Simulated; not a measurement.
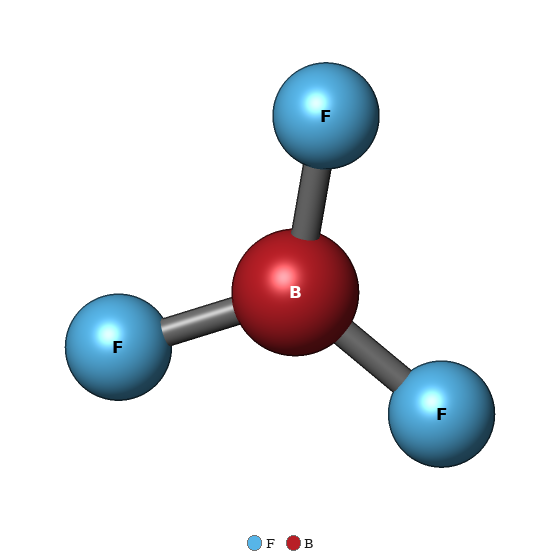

The computed structure is the end point of a PBE0-D4/def2-TZVP optimisation. No frequency run is at hand to confirm it as a minimum. Properties computed with RKS PBE0-D4/def2-TZVPPD.

### Give the HOMO energy (Kohn–Sham orbital) at this level.

−12.26 eV.

### What is the LUMO energy (Kohn–Sham orbital)?

−0.16 eV.

A run of the PBE0-D4/def2-TZVPPD calculation behind this (4 atoms in its input) took 0.4 s (wall time) on 4 threads of AMD EPYC 9R45. The host was shared with other jobs. The program was a development build.
